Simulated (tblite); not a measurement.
Geometry relaxation, with input and output: GeBH3ClF (part 1 of 2)

- system: GeBH3ClF, SMILES F[B](Cl)[GeH3]
- method: GFN1-xTB, R-SCC (tblite 0.8.0)

The geometry comes from this level: PBE0-D4/def2-TZVP.

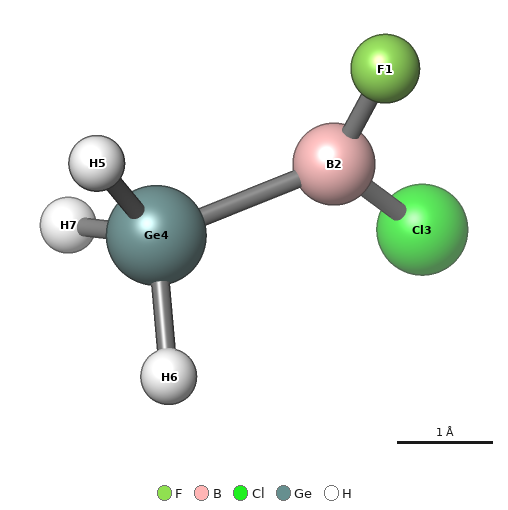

The input geometry (ball-and-stick view, seen at a tilt; atoms are numbered from 1 in the order of the input). Sticks mark near contacts. Bond lengths as drawn: B–Cl 1.75 Å, B–F 1.31 Å, B–Ge 2.07 Å and Ge–H 1.54 Å.

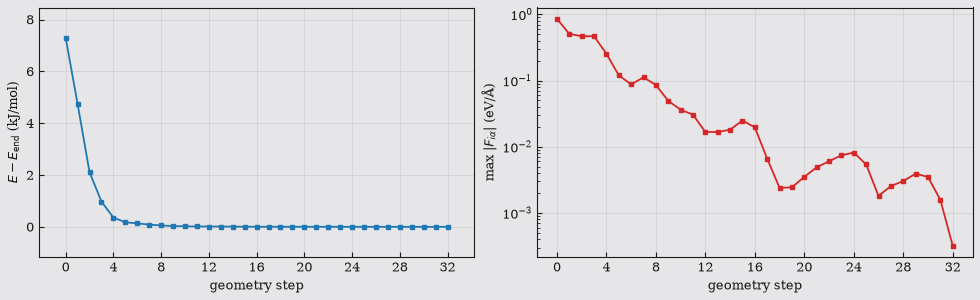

Progress of the relaxation, step by step (steps are counted from 0).

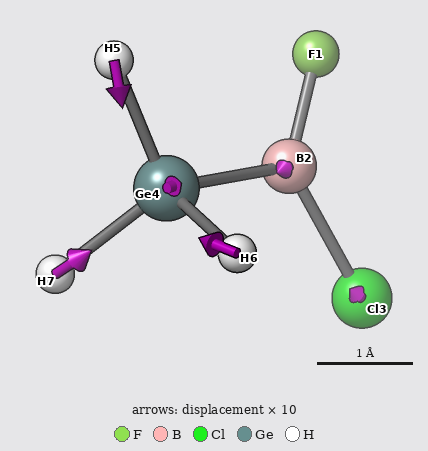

The starting structure with the displacements as pink arrows, magnified 10 times (ball-and-stick view, seen at a tilt). The two geometries are laid on each other by the best rigid fit. Over 32 geometry steps the energy falls by 7.30 kJ/mol. Largest force component: 0.86 eV/Å at the start, 0.00032 eV/Å at the end. The largest moves after the best rigid fit, 0.056 Å, are those of H6 and H7. By element the largest moves are H 0.056 Å, Ge 0.027 Å, B 0.024 Å, Cl 0.023 Å, F 0.007 Å. Distances before and after: B2–Ge4 2.074 → 2.024 Å, Ge4–H5 1.536 → 1.494 Å, F1–B2 1.315 → 1.335 Å, B2–Cl3 1.753 → 1.740 Å. Among the angles that change: H6–Ge4–H7 108.1° → 105.9°. (Atoms are counted from 1 in the order of the input.)

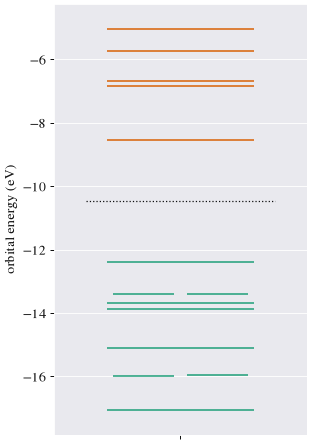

Orbital energies near the frontier; the dotted line parts filled from empty levels, and levels within 0.02 eV of each other stand side by side. Highest filled −12.39 eV, lowest empty −8.55 eV, 3.84 eV apart.

The input and output of the run follow.

### The input (run.py)
```python
import json
import numpy as np
from tblite.interface import Calculator
from tblite.interface import symbols_to_numbers
from scipy.optimize import minimize

symbols = list(map(str, np.loadtxt("start.xyz", skiprows=2, usecols=0, dtype=str, ndmin=1)))
numbers = np.array(symbols_to_numbers(symbols))
positions = np.loadtxt("start.xyz", skiprows=2, usecols=(1, 2, 3), ndmin=2) / 0.52917721

xtb = Calculator("GFN1-xTB", numbers, positions, charge=0, uhf=0)
xtb.set("verbosity", 0)
xtb.set("accuracy", 0.01)
last, frames, energies, grads = [None], [], [], []

def fun(x):
    xtb.update(x.reshape(-1, 3))
    last[0] = xtb.singlepoint(last[0])
    return float(last[0].get('energy')), last[0].get('gradient').ravel()

def show(x):
    e, g = fun(x)
    frames.append(x.reshape(-1, 3).tolist())
    energies.append(e)
    grads.append(g.reshape(-1, 3).tolist())
    print(f"{len(energies) - 1:4d} {e:16.9f} {np.abs(g).max():12.3e} {np.linalg.norm(g):12.3e}")

print("step      energy/Eh       max grad     grad norm")
show(positions.ravel())
opt = minimize(fun, positions.ravel(), jac=True, method="BFGS", callback=show, options={"gtol": 3e-05, "maxiter": 500})
print("converged:", opt.success, "-", opt.message)
fun(opt.x)
result = last[0]
final = opt.x.reshape(-1, 3)
print("final geometry (angstrom)")
for s, p in zip(symbols, final * 0.529177210903):
    print(f"{s:<2} {p[0]:12.6f} {p[1]:12.6f} {p[2]:12.6f}")
print(f"total energy: {result.get('energy') * 2625.4996:.8f} kJ/mol")
eps = np.atleast_2d(result.get("orbital-energies")) * 27.211386
occ = np.atleast_2d(result.get("orbital-occupations"))
filled = occ.sum(axis=0) if eps.shape[0] == 1 else occ[0]
homo = np.nonzero(filled > 0.5)[0].max()
print(f"HOMO {eps[0, homo]:.4f} eV")
if homo + 1 < eps.shape[1]:
    print(f"LUMO {eps[0, homo + 1]:.4f} eV, gap {eps[0, homo + 1] - eps[0, homo]:.4f} eV")
mu = result.get("dipole") * 2.541746
print(f"Dipole moment: {np.linalg.norm(mu):.4f} D, components " + " ".join(f"{c:.4f}" for c in mu))
q = result.get("charges")
print("Charges:", " ".join(f"{s}{i + 1}={c:+.4f}" for i, (s, c) in enumerate(zip(symbols, q))))
out = {k: np.asarray(result.get(k)).tolist() for k in ("energy", "gradient", "charges", "dipole", "orbital-energies", "orbital-occupations")}
out.update(symbols=symbols, positions=(positions * 0.529177210903).tolist(), final=final.tolist(), frames=frames, step_energies=energies, grads=grads, success=bool(opt.success))
json.dump(out, open("results.json", "w"))
```

### File start.xyz
```
7

F      1.459300    -1.647100     0.372000
B      0.276900    -1.076100     0.436100
Cl    -0.998600    -1.967600     1.242900
Ge    -0.084700     0.798500    -0.374700
H      1.173300     1.386400    -1.030300
H     -0.565600     1.746300     0.734800
H     -1.199400     0.691500    -1.426500
```

Command:
```bash
python run.py
```

### What the program printed
```
step      energy/Eh       max grad     grad norm
   0    -14.158999445    1.664e-02    3.538e-02
   1    -14.159970721    9.867e-03    2.262e-02
   2    -14.160974124    9.097e-03    1.751e-02
   3    -14.161407607    9.091e-03    1.545e-02
   4    -14.161641601    4.937e-03    8.855e-03
   5    -14.161711161    2.333e-03    3.677e-03
   6    -14.161727285    1.704e-03    3.109e-03
   7    -14.161744966    2.177e-03    2.958e-03
   8    -14.161758566    1.667e-03    2.439e-03
   9    -14.161766390    9.587e-04    1.748e-03
  10    -14.161770537    7.051e-04    1.244e-03
  11    -14.161772618    5.948e-04    8.758e-04
  12    -14.161773607    3.249e-04    6.635e-04
  13    -14.161774316    3.253e-04    6.521e-04
  14    -14.161775220    3.517e-04    7.721e-04
  15    -14.161776366    4.848e-04    8.165e-04
  16    -14.161777237    3.813e-04    5.562e-04
  17    -14.161777535    1.283e-04    2.151e-04
  18    -14.161777585    4.656e-05    1.056e-04
  19    -14.161777600    4.737e-05    1.011e-04
  20    -14.161777624    6.833e-05    1.257e-04
  21    -14.161777666    9.530e-05    1.738e-04
  22    -14.161777738    1.172e-04    2.332e-04
  23    -14.161777854    1.447e-04    2.883e-04
  24    -14.161778013    1.589e-04    2.931e-04
  25    -14.161778095    1.054e-04    2.027e-04
  26    -14.161778144    3.528e-05    1.039e-04
  27    -14.161778161    4.959e-05    9.952e-05
  28    -14.161778181    5.900e-05    1.184e-04
  29    -14.161778211    7.620e-05    1.338e-04
  30    -14.161778248    6.810e-05    1.109e-04
  31    -14.161778265    3.072e-05    5.102e-05
  32    -14.161778269    6.305e-06    1.208e-05
converged: True - Optimization terminated successfully.
final geometry (angstrom)
F      1.460568    -1.653301     0.374078
B      0.268048    -1.055304     0.428761
Cl    -0.989978    -1.950268     1.231391
Ge    -0.077640     0.774756    -0.364503
H      1.123684     1.381061    -1.013140
H     -0.558183     1.723877     0.684195
H     -1.165299     0.711079    -1.386481
total energy: -37181.74318031 kJ/mol
HOMO -12.3926 eV
LUMO -8.5471 eV, gap 3.8455 eV
Dipole moment: 0.2270 D, components -0.1859 0.1300 -0.0089
Charges: F1=-0.2600 B2=+0.4236 Cl3=-0.0762 Ge4=+0.0122 H5=-0.0286 H6=-0.0354 H7=-0.0355
```

### Trajectory as extended XYZ (Å, eV, eV/Å), 30 of the 33 frames kept, from step=0 to step=32
```
7
Properties=species:S:1:pos:R:3:forces:R:3 step=0 energy=-385.28600
F     1.4593   -1.6471    0.3720    0.5436  -0.3677   0.0218
B     0.2769   -1.0761    0.4361   -0.8554   0.8169  -0.1516
Cl   -0.9986   -1.9676    1.2429    0.2306   0.0970  -0.1145
Ge   -0.0847    0.7985   -0.3747   -0.0029  -0.1678   0.0855
H     1.1733    1.3864   -1.0303   -0.5730  -0.1779   0.2545
H    -0.5656    1.7463    0.7348    0.1799  -0.3470  -0.5550
H    -1.1994    0.6915   -1.4265    0.4771   0.1465   0.4592
7
Properties=species:S:1:pos:R:3:forces:R:3 step=1 energy=-385.31243
F     1.4649   -1.6509    0.3722   -0.0097  -0.0624   0.0332
B     0.2681   -1.0677    0.4345   -0.2485   0.4067  -0.1272
Cl   -0.9962   -1.9666    1.2417    0.1940   0.0962  -0.1036
Ge   -0.0847    0.7968   -0.3738    0.0050  -0.1112   0.0549
H     1.1674    1.3846   -1.0277   -0.5074  -0.1611   0.2272
H    -0.5637    1.7427    0.7291    0.1536  -0.2993  -0.4848
H    -1.1945    0.6930   -1.4218    0.4131   0.1311   0.4003
7
Properties=species:S:1:pos:R:3:forces:R:3 step=2 energy=-385.33974
F     1.4674   -1.6542    0.3731   -0.4678   0.2326   0.0219
B     0.2579   -1.0540    0.4308    0.3296  -0.0797  -0.0571
Cl   -0.9905   -1.9639    1.2387    0.1065   0.0868  -0.0736
Ge   -0.0846    0.7933   -0.3721    0.0301  -0.0706   0.0262
H     1.1526    1.3799   -1.0211   -0.3246  -0.0984   0.1431
H    -0.5593    1.7340    0.7149    0.0831  -0.1672  -0.3023
H    -1.1824    0.6968   -1.4101    0.2432   0.0965   0.2418
7
Properties=species:S:1:pos:R:3:forces:R:3 step=3 energy=-385.35153
F     1.4639   -1.6536    0.3738   -0.4675   0.2765   0.0003
B     0.2554   -1.0469    0.4280    0.4291  -0.2416  -0.0067
Cl   -0.9860   -1.9612    1.2361    0.0299   0.0688  -0.0426
Ge   -0.0842    0.7903   -0.3707    0.0482  -0.0913   0.0300
H     1.1402    1.3761   -1.0156   -0.1535  -0.0322   0.0607
H    -0.5557    1.7269    0.7031    0.0209  -0.0485  -0.1424
H    -1.1725    0.7002   -1.4005    0.0930   0.0682   0.1007
7
Properties=species:S:1:pos:R:3:forces:R:3 step=4 energy=-385.35790
F     1.4576   -1.6505    0.3741   -0.2181   0.1696  -0.0199
B     0.2578   -1.0449    0.4263    0.2539  -0.1903   0.0192
Cl   -0.9830   -1.9588    1.2341   -0.0290   0.0462  -0.0144
Ge   -0.0832    0.7871   -0.3694    0.0494  -0.1264   0.0467
H     1.1312    1.3735   -1.0117   -0.0230   0.0208  -0.0034
H    -0.5534    1.7224    0.6946   -0.0217   0.0331  -0.0302
H    -1.1658    0.7030   -1.3937   -0.0114   0.0470   0.0021
7
Properties=species:S:1:pos:R:3:forces:R:3 step=6 energy=-385.36023
F     1.4534   -1.6468    0.3735    0.0860  -0.0010  -0.0248
B     0.2624   -1.0481    0.4266   -0.0309  -0.0234   0.0203
Cl   -0.9834   -1.9571    1.2333   -0.0419   0.0260  -0.0008
Ge   -0.0818    0.7827   -0.3677    0.0215  -0.0876   0.0368
H     1.1289    1.3737   -1.0111   -0.0041   0.0233  -0.0102
H    -0.5536    1.7224    0.6920   -0.0190   0.0260  -0.0231
H    -1.1648    0.7050   -1.3923   -0.0115   0.0366   0.0018
7
Properties=species:S:1:pos:R:3:forces:R:3 step=7 energy=-385.36071
F     1.4542   -1.6457    0.3728    0.1119  -0.0312  -0.0176
B     0.2632   -1.0499    0.4272   -0.0592  -0.0027   0.0185
Cl   -0.9847   -1.9561    1.2332   -0.0358   0.0144   0.0031
Ge   -0.0809    0.7795   -0.3664    0.0033  -0.0265   0.0126
H     1.1287    1.3745   -1.0114   -0.0176   0.0102   0.0001
H    -0.5542    1.7233    0.6913   -0.0093   0.0054  -0.0355
H    -1.1652    0.7062   -1.3923    0.0066   0.0305   0.0187
7
Properties=species:S:1:pos:R:3:forces:R:3 step=8 energy=-385.36108
F     1.4561   -1.6450    0.3718    0.0857  -0.0365  -0.0074
B     0.2634   -1.0515    0.4279   -0.0361  -0.0081   0.0145
Cl   -0.9861   -1.9549    1.2330   -0.0290   0.0008   0.0077
Ge   -0.0800    0.7762   -0.3650   -0.0104   0.0299  -0.0107
H     1.1277    1.3751   -1.0115   -0.0223  -0.0002   0.0066
H    -0.5548    1.7240    0.6896   -0.0032  -0.0079  -0.0371
H    -1.1651    0.7079   -1.3916    0.0152   0.0220   0.0264
7
Properties=species:S:1:pos:R:3:forces:R:3 step=9 energy=-385.36129
F     1.4580   -1.6448    0.3712    0.0369  -0.0257   0.0015
B     0.2633   -1.0527    0.4285    0.0056  -0.0192   0.0079
Cl   -0.9874   -1.9541    1.2330   -0.0213  -0.0080   0.0098
Ge   -0.0795    0.7744   -0.3643   -0.0130   0.0493  -0.0196
H     1.1266    1.3755   -1.0113   -0.0164  -0.0031   0.0063
H    -0.5552    1.7242    0.6879   -0.0031  -0.0082  -0.0278
H    -1.1646    0.7094   -1.3907    0.0113   0.0149   0.0218
7
Properties=species:S:1:pos:R:3:forces:R:3 step=10 energy=-385.36141
F     1.4594   -1.6450    0.3709   -0.0004  -0.0153   0.0073
B     0.2634   -1.0535    0.4289    0.0306  -0.0197   0.0009
Cl   -0.9883   -1.9537    1.2331   -0.0117  -0.0099   0.0080
Ge   -0.0794    0.7741   -0.3641   -0.0076   0.0363  -0.0150
H     1.1257    1.3756   -1.0111   -0.0067  -0.0006   0.0023
H    -0.5554    1.7242    0.6865   -0.0060  -0.0014  -0.0153
H    -1.1642    0.7104   -1.3899    0.0019   0.0107   0.0118
```

Timing: the tblite run behind this (7 atoms in its input) needed 2.7 s of wall time on one thread of Intel Xeon at 2.5 GHz (Skylake/Cascade Lake). The host was shared, so the time is rough.
